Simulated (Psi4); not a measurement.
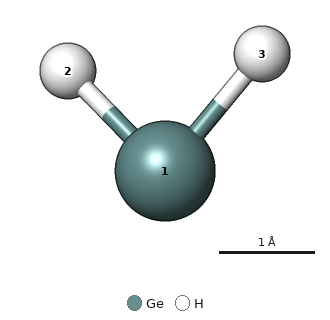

Fig. 1: The input geometry (ball-and-stick view, seen at a tilt; atoms are numbered from 1 in the order of the input). Sticks mark near contacts. Bond lengths as drawn: Ge–H 1.61 Å.

## Run report: GeH2, excited-state calculation (part 1 of 2)

System: GeH2.
Method: EOM-CC2/6-311G**, RHF (Psi4 1.11).

The geometry comes from this level: GFN2-xTB.

Log
```
Psi4 1.11 release

   => Loading Basis Set <=

    Name: 6-311G**
    Role: ORBITAL
    Keyword: BASIS

         ---------------------------------------------------------
                                   SCF
                              RHF Reference
                        1 Threads,   1525 MiB Core
         ---------------------------------------------------------

  ==> Geometry <==

    Molecular point group: c1
    Full point group: C1

    Geometry (in Bohr), charge = 0, multiplicity = 1:

       Center              X                  Y                   Z               Mass
    ------------   -----------------  -----------------  -----------------  -----------------
         GE           0.008673840000    -0.017102020000    -1.475913900000    73.921177761000
         H            2.076506650000    -0.033674920000     0.752942480000     1.007825032230
         H           -2.085180500000     0.050776940000     0.722971420000     1.007825032230

  Running in c1 symmetry.

  Rotational constants: A =      6.89445  B =      0.37126  C =      0.35229 [cm^-1]
  Rotational constants: A = 206690.32907  B =  11130.12862  C =  10561.40443 [MHz]
  Nuclear repulsion =   21.301569508545281

  Charge       = 0
  Multiplicity = 1
  Electrons    = 34
  Nalpha       = 17
  Nbeta        = 17

  ==> Algorithm <==

  SCF Algorithm Type is PK.
  DIIS enabled.
  MOM disabled.
  Fractional occupation disabled.
  Guess Type is SAD.
  Energy threshold   = 1.00e-10
  Density threshold  = 1.00e-10
  Integral threshold = 1.00e-12

  ==> Primary Basis <==

  Basis Set: 6-311G**
    Blend: 6-311G**
    Number of shells: 26
    Number of basis functions: 56
    Number of Cartesian functions: 59
    Spherical Harmonics?: true
    Max angular momentum: 2

  ==> Integral Setup <==

  Using in-core PK algorithm.
   Calculation information:
      Number of atoms:                   3
      Number of AO shells:              26
      Number of primitives:             46
      Number of atomic orbitals:        59
      Number of basis functions:        56

      Integral cutoff                 1.00e-12
      Number of threads:                 1

  Performing in-core PK
  Using 2548812 doubles for integral storage.
  We computed 61776 shell quartets total.
  Whereas there are 61776 unique shell quartets.

  ==> DiskJK: Disk-Based J/K Matrices <==

    J tasked:                  Yes
    K tasked:                  Yes
    wK tasked:                  No
    Memory [MiB]:             1144
    Schwarz Cutoff:          1E-12

  Minimum eigenvalue in the overlap matrix is 1.2859859135E-02.
  Reciprocal condition number of the overlap matrix is 2.8802720673E-03.
    Using symmetric orthogonalization.

  ==> Pre-Iterations <==

  SCF Guess: Superposition of Atomic Densities via on-the-fly atomic UHF (no occupation information).

   -------------------------
    Irrep   Nso     Nmo
   -------------------------
     A         56      56
   -------------------------
    Total      56      56
   -------------------------

  ==> Iterations <==

                        Total Energy        Delta E     RMS |[F,P]|

   @RHF iter SAD: -2072.01528718841564   -2.07202e+03   0.00000e+00
   @RHF iter   1: -2075.16456785467608   -3.14928e+00   5.20538e-02 ADIIS/DIIS
   @RHF iter   2: -2075.55252402685983   -3.87956e-01   5.01578e-02 ADIIS/DIIS
   @RHF iter   3: -2076.42419319372948   -8.71669e-01   4.06087e-03 ADIIS/DIIS
   @RHF iter   4: -2076.43071681965785   -6.52363e-03   3.79611e-04 ADIIS/DIIS
   @RHF iter   5: -2076.43088653089080   -1.69711e-04   4.23810e-05 DIIS
   @RHF iter   6: -2076.43089634326316   -9.81237e-06   1.09445e-05 DIIS
   @RHF iter   7: -2076.43089700322253   -6.59959e-07   1.15432e-06 DIIS
   @RHF iter   8: -2076.43089701061263   -7.39010e-09   2.15437e-07 DIIS
   @RHF iter   9: -2076.43089701086092   -2.48292e-10   3.12999e-08 DIIS
   @RHF iter  10: -2076.43089701086683   -5.91172e-12   5.51246e-09 DIIS
   @RHF iter  11: -2076.43089701086774   -9.09495e-13   6.17642e-10 DIIS
   @RHF iter  12: -2076.43089701086728    4.54747e-13   1.05284e-10 DIIS
   @RHF iter  13: -2076.43089701086774   -4.54747e-13   1.52136e-11 DIIS
  Energy and wave function converged.

  ==> Post-Iterations <==

    Orbital Energies [Eh]
    ---------------------

    Doubly Occupied:

       1A   -405.243308     2A    -52.150368     3A    -46.239158
       4A    -46.237077     5A    -46.236525     6A     -7.193521
       7A     -5.171967     8A     -5.164799     9A     -5.162329
      10A     -1.642431    11A     -1.639137    12A     -1.636017
      13A     -1.630194    14A     -1.626355    15A     -0.672481
      16A     -0.427252    17A     -0.343473

    Virtual:

      18A     -0.000185    19A      0.120988    20A      0.155907
      21A      0.234232    22A      0.244209    23A      0.252402
      24A      0.362781    25A      0.470982    26A      0.507613
      27A      0.515721    28A      0.516563    29A      0.558097
      30A      0.701486    31A      0.796982    32A      1.037818
      33A      1.048902    34A      1.050767    35A      1.653892
      36A      1.668063    37A      1.765859    38A      1.836701
      39A      1.989246    40A      2.110621    41A      2.648373
      42A      2.659178    43A      2.662382    44A      2.670753
      45A      2.712400    46A      2.928389    47A      3.094121
      48A      4.929609    49A      5.036375    50A      5.046617
      51A      6.136536    52A     45.479331    53A    227.980457
      54A    228.053749    55A    228.065952    56A    850.585336

    Final Occupation by Irrep:
              A
    DOCC [    17 ]
    NA   [    17 ]
    NB   [    17 ]

  @RHF Final Energy: -2076.43089701086774

   => Energetics <=

    Nuclear Repulsion Energy =             21.3015695085452812
    One-Electron Energy =               -2938.6321528105263496
    Two-Electron Energy =                 840.8996862911136532
    Total Energy =                      -2076.4308970108677386

Computation Completed

Properties will be evaluated at   0.000000,   0.000000,   0.000000 [a0]

Properties computed using the SCF density matrix

 Multipole Moments:

 ------------------------------------------------------------------------------------
     Multipole            Electronic (a.u.)      Nuclear  (a.u.)        Total (a.u.)
 ------------------------------------------------------------------------------------

 L = 1.  Multiply by 2.5417464519 to convert [e a0] to [Debye]
 Dipole X            :         -0.2698974            0.2688890           -0.0010084
 Dipole Y            :          0.5290647           -0.5301626           -0.0010980
 Dipole Z            :         45.6557945          -45.7533309           -0.0975364
 Magnitude           :                                                    0.0975478

 ------------------------------------------------------------------------------------

	total time  =          1 seconds =       0.02 minutes
 MINTS: Wrapper to libmints.

   Calculation information:
      Number of threads:                 1
      Number of atoms:                   3
      Number of AO shells:              26
      Number of SO shells:              26
      Number of primitives:             46
      Number of atomic orbitals:        59
      Number of basis functions:        56

      Number of irreps:                  1
      Integral cutoff                 1.00e-12
      Number of functions per irrep: [  56 ]

 OEINTS: Overlap, kinetic, potential, dipole, and quadrupole integrals
         stored in file 35.

      Computing two-electron integrals...done
      Computed 838732 non-zero two-electron integrals.
        Stored in file 33.

	Wfn Parameters:
	--------------------
	Wavefunction         = EOM_CC2
	Number of irreps     = 1
	Number of MOs        = 56
	Number of active MOs = 56
	AO-Basis             = NONE
	Semicanonical        = false
	Reference            = RHF
	Print Level          = 1

	IRREP	# MOs	# FZDC	# DOCC	# SOCC	# VIRT	# FZVR
	-----	-----	------	------	------	------	------
	 A	   56	    0	    17	    0	    39	    0
	Transforming integrals...
	IWL integrals will be deleted.
	(OO|OO)...
	Presorting SO-basis two-electron integrals.
	Sorting File: SO Ints (nn|nn) nbuckets = 1
	Constructing frozen core operators
	Starting first half-transformation.
	Sorting half-transformed integrals.
	First half integral transformation complete.
	Starting second half-transformation.
	Two-electron integral transformation complete.
	(OO|OV)...
	Starting second half-transformation.
	Two-electron integral transformation complete.
	(OO|VV)...
	Starting second half-transformation.
	Two-electron integral transformation complete.
	(OV|OO)...
	Starting first half-transformation.
	Sorting half-transformed integrals.
	First half integral transformation complete.
	Starting second half-transformation.
	Two-electron integral transformation complete.
	(OV|OV)...
	Starting second half-transformation.
	Two-electron integral transformation complete.
	(OV|VV)...
	Starting second half-transformation.
	Two-electron integral transformation complete.
	(VV|OO)...
	Starting first half-transformation.
	Sorting half-transformed integrals.
	First half integral transformation complete.
	Starting second half-transformation.
	Two-electron integral transformation complete.
	(VV|OV)...
	Starting second half-transformation.
	Two-electron integral transformation complete.
	(VV|VV)...
	Starting second half-transformation.
	Two-electron integral transformation complete.
	Frozen core energy     =      0.00000000000000

	Size of irrep 0 of <ab|cd> integrals:      2.313 (MW) /     18.508 (MB)
	Total:                                     2.313 (MW) /     18.508 (MB)

	Size of irrep 0 of <ia|bc> integrals:      1.008 (MW) /      8.067 (MB)
	Total:                                     1.008 (MW) /      8.067 (MB)

	Size of irrep 0 of tijab amplitudes:       0.440 (MW) /      3.517 (MB)
	Total:                                     0.440 (MW) /      3.517 (MB)

	Nuclear Rep. energy          =     21.30156950854528
	SCF energy                   =  -2076.43089701086774
	One-electron energy          =  -2938.63215280743452
	Two-electron energy          =    840.89968628802160
	Reference energy             =  -2076.43089701086774

	total time  =          1 seconds =       0.02 minutes
            **************************
            *                        *
            *        CCENERGY        *
            *                        *
            **************************

    Nuclear Rep. energy (wfn)     =   21.301569508545281
    SCF energy          (wfn)     = -2076.430897010867739
    Reference energy    (file100) = -2076.430897010867739

    Input parameters:
    -----------------
    Wave function   =     EOM_CC2
    Reference wfn   =     RHF
    Brueckner       =     No
    Memory (Mbytes) =     1600.0
    Maxiter         =     50
    R_Convergence   =     1.0e-07
    E_Convergence   =     1.0e-08
    Restart         =     Yes
    DIIS            =     Yes
    AO Basis        =     NONE
    ABCD            =     NEW
    Cache Level     =     2
    Cache Type      =     LOW
    Print Level     =     1
    Num. of threads =     1
    # Amps to Print =     10
    Print MP2 Amps? =     No
    Analyze T2 Amps =     No
    Print Pair Ener =     No
    Local CC        =     No
    SCS-MP2         =     False
    SCSN-MP2        =     False
    SCS-CCSD        =     False

MP2 correlation energy -0.4837916148918985
                Solving CC Amplitude Equations
                ------------------------------
  Iter             Energy              RMS        T1Diag      D1Diag    New D1Diag    D2Diag
  ----     ---------------------    ---------   ----------  ----------  ----------   --------
     0        -0.483791614891899    0.000e+00    0.000000    0.000000    0.000000    0.136328
     1        -0.482548559689565    3.903e-02    0.006694    0.018084    0.018084    0.136328
     2        -0.490352862646774    1.072e-02    0.007074    0.020861    0.020861    0.137270
     3        -0.491075443644684    5.052e-03    0.008156    0.024379    0.024379    0.137844
     4        -0.490978420652227    8.874e-04    0.008256    0.024816    0.024816    0.137904
     5        -0.490956321404843    3.002e-04    0.008268    0.024872    0.024872    0.137936
     6        -0.490958900918704    7.714e-05    0.008271    0.024879    0.024879    0.137940
     7        -0.490959793452065    1.418e-05    0.008271    0.024883    0.024883    0.137941
     8        -0.490959643175428    4.271e-06    0.008271    0.024883    0.024883    0.137941
     9        -0.490959605738030    1.003e-06    0.008271    0.024884    0.024884    0.137941
    10        -0.490959609738252    2.657e-07    0.008271    0.024884    0.024884    0.137941
    11        -0.490959614799940    6.328e-08    0.008271    0.024884    0.024884    0.137941

    Iterations converged.

    Largest TIA Amplitudes:
             15   1         0.0148873915
             10   9        -0.0145111159
             11  10        -0.0143220136
             13   8        -0.0142087769
             14   2         0.0141817072
             16   2         0.0116652841
              9  12         0.0099580818
             12  13        -0.0093796055
             15   4        -0.0084602202
             12   7        -0.0083683850

    Largest TIjAb Amplitudes:
     16  16   0   0        -0.0366448671
     16  16   1   1        -0.0357075544
     14  14   0   0        -0.0297565389
     15  15   1   1        -0.0278345420
     16  16  10  10        -0.0252171954
     16  16   0  10        -0.0216049461
     16  16  10   0        -0.0216049461
     15  15   8   8        -0.0214630053
     16  16   8   8        -0.0213030810
     15  15   4   4        -0.0211641418

    SCF energy       (wfn)                    = -2076.430897010867739
    Reference energy (file100)                = -2076.430897010867739
```

The Psi4 run behind this (3 atoms in its input) took 13 s on one thread of Intel Xeon Platinum 8488C (Sapphire Rapids). Command: `psi4 -i calc.in -o calc.out -n 1`. The host was shared with other jobs.
